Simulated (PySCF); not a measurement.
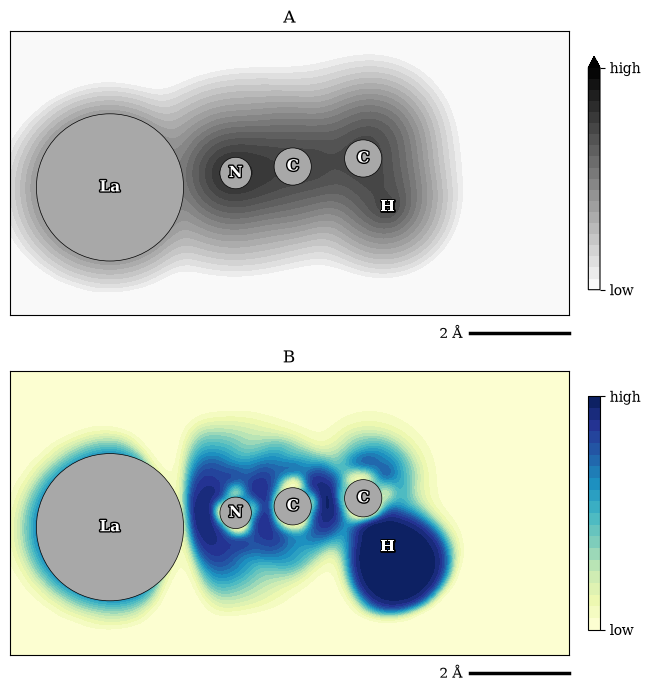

C₂H₃LaN (charge +2): 2 fields on the plane of atoms C3, C4 and H5, with unlabelled colour scales. Grey discs cover the atomic cores.

Core potentials replace the inner electrons of La.

Method: PySCF, RKS PBE0, La lcecp-0-SVP with ECP47, N def2-SVP, C def2-SVP, H def2-SVP; non-relativistic Hamiltonian with scalar-relativistic core potentials where named; density fitting.

```xyz
7

La    0.0000    0.0000   -0.7401
N     0.0000    0.0000    1.8210
C     0.0000    0.0000    2.9840
C    -0.0001    0.0000    4.4203
H    -1.0385    0.0000    4.7907
H     0.5191   -0.8993    4.7907
H     0.5191    0.8993    4.7907
```

### Match the panels to the quantities (electron density and electron localisation function).

Panel A: electron density. Panel B: electron localisation function. From the grid: C–N (1.16 Å): the density is about 3.5 e/Å³ at the midpoint; the ELF peaks at about 0.85 between the atoms: a multiple bond. C–C (1.44 Å): the density is about 1.8 e/Å³ at the midpoint; the ELF peaks at about 0.95 between the atoms, as expected for localised, covalent bonding.

The PySCF run behind this (7 atoms in its input) took 7.3 s (wall time) on 2 threads of Arm Neoverse V2. The host was shared with other jobs.
